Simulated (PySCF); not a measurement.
```xyz
6
charge -1, multiplicity 1
O    -1.0078   -0.6468   -1.2147
S    -0.4126   -0.0878   -0.0185
O    -0.8327   -0.7277    1.2144
O    -0.4168    1.3721    0.0409
O     1.2206   -0.3993   -0.1411
H     1.4525    0.4915    0.0976
```

Work out the structure from the coordinates.

It has 6 atoms: 1 hydrogen, 4 oxygen and 1 sulfur (HO4S(-)). As SMILES it reads `O=S(=O)([O-])O`. It has no ring. Coordination: 1 S tetrahedral; 1 O bent.

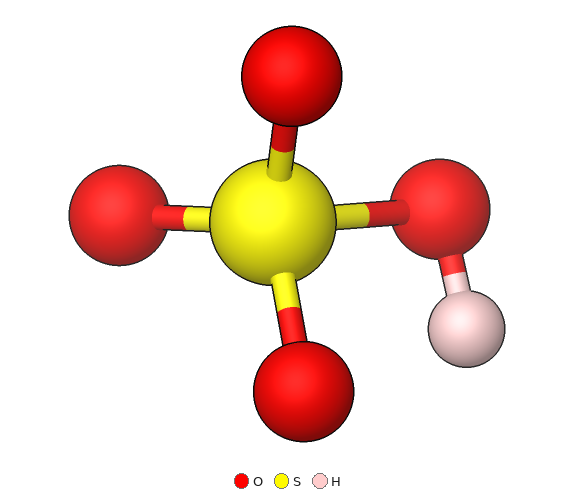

(Drawn from a calculation with PySCF.)

Cost: the TDDFT PBE0/def2-SVPD run behind this (6 atoms in its input) needed 7.2 s (wall time) on one thread (processor not recorded).
